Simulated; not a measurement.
# Electrostatic potential of 12 layers of NaF(110)

A slab of 12 layers of NaF(110) between vacuum on both sides (PBEsol, 8 × 6 k-points in the plane). The curve is the electrostatic potential energy of an electron, averaged over planes parallel to the surface; zero is the valence edge.

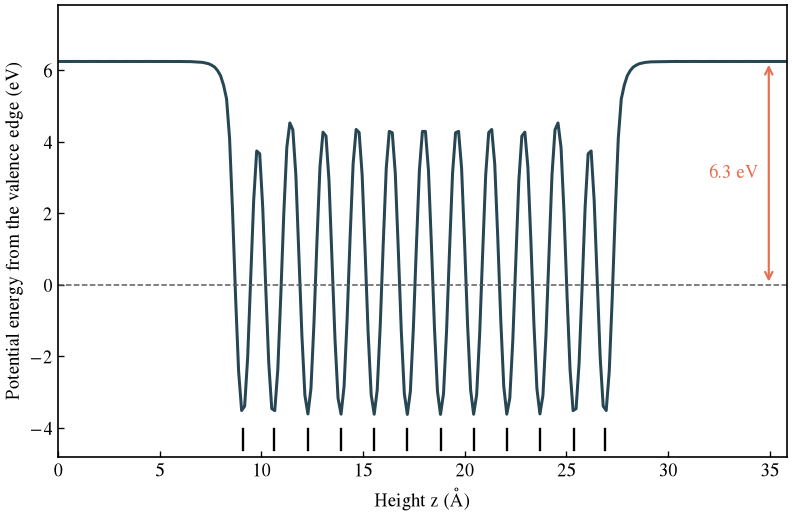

Away from the slab the potential is flat, and its height above the valence edge is the ionisation energy: 6.3 eV on both faces. The ticks at the foot mark the 12 atomic layers, 17.8 Å from the first to the last. Near the atoms the curve depends on how their cores are smoothed; only its flat parts count here. PBEsol puts the valence edge too high as a rule, so measured ionisation energies tend to be larger.

Values given without a source come from calculations.

The run (SCF and DOS, PBEsol, NaF, 24 atoms, k-mesh 8×6×1, cutoff 420 eV) took 65 s on 4 threads of Arm Neoverse V1, shared host.
